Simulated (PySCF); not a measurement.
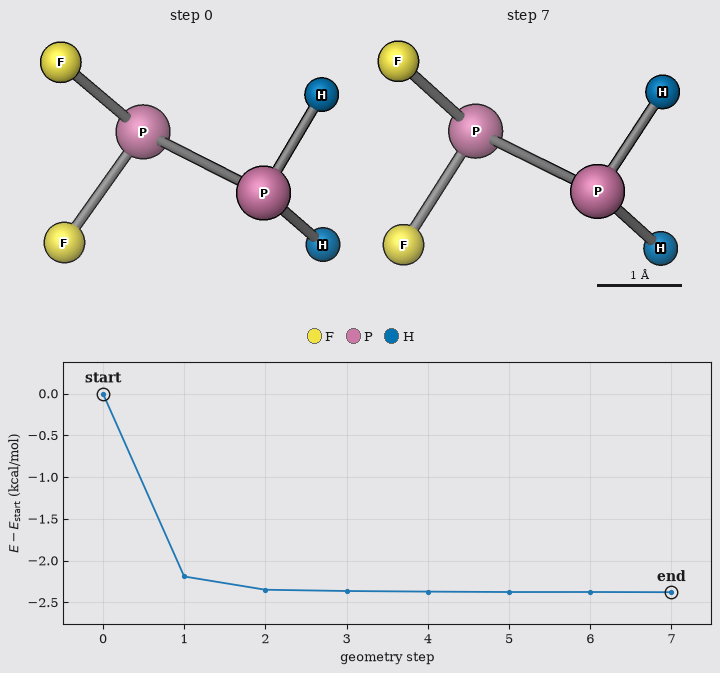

First and last geometry of a relaxation of P2H2F2, with the history of the run. A ball-and-stick model, seen from a free direction.

The start comes from GFN2-xTB. Its atoms were then displaced at random by about 0.01 Å.

All numbers below come from PBE0-D3(BJ)/def2-SVP geometry optimisation, gas phase (PySCF). 

> Read the history and describe the run.

It converged. The energy falls by 2.38 kcal/mol in 7 geometry steps. The largest move after the best rigid fit is that of an H atom, 0.058 Å. Largest moves by element: H 0.058 Å, F 0.054 Å, P 0.054 Å. Some distances before and after: H–P 1.376 → 1.432 Å, P–P 2.223 → 2.239 Å, F–P 1.627 → 1.614 Å. Among the angles between lasting bonds that change: F–P–F 94.5° → 99.0°, F–P–P 98.5° → 96.2°, P–P–H 89.1° → 91.2°.

The PBE0-D3(BJ)/def2-SVP geometry optimisation behind this (6 atoms in its input) took 12 s of wall time on one thread of Arm Neoverse V1, with a peak memory of 0.32 GiB. The host was shared with other jobs, which can slow a run.
